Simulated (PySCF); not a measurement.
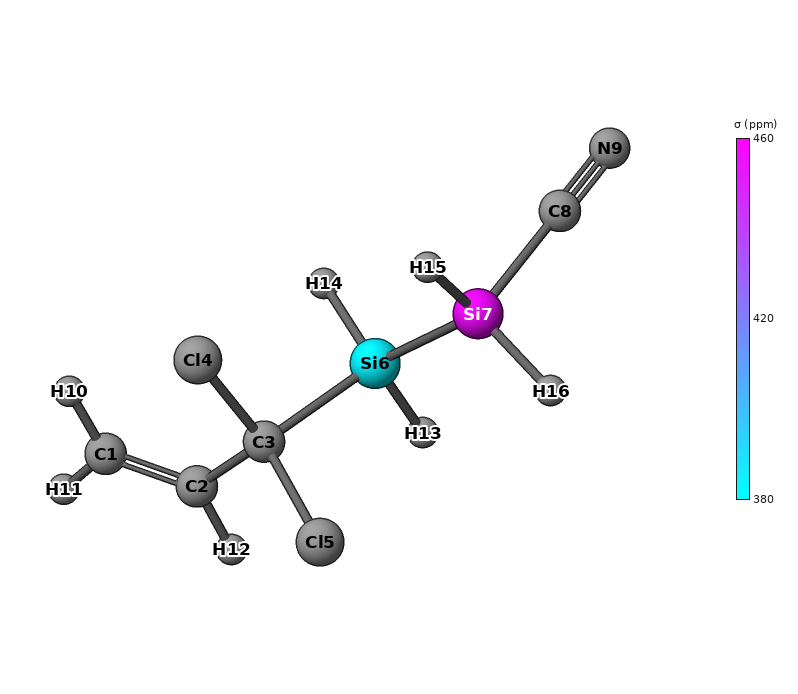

Atoms are coloured by their isotropic NMR shieldings (Si only, the others grey). The computed structure is the end point of a GFN2-xTB optimisation. No frequency run is at hand to confirm it as a minimum. Properties computed with GIAO PBE0/pcSseg-1 NMR shielding, non-relativistic, gas phase (PySCF 2.14.0).

List the isotropic NMR shieldings of the Si atoms.

```tsv
atom	σ (ppm)
Si6	383.6
Si7	455.7
```

The geometry is semi-empirical. Around Si such bond lengths and angles can be off by a tenth of an ångström or more and by several degrees, and values that hang on the shape move with them.

Run time: the PBE0/pcSseg-1 NMR shielding run behind this (16 atoms in its input) took 23 s (wall time) on one thread of AMD EPYC 9R45, with a peak memory of 0.96 GiB. The host was shared with other jobs.
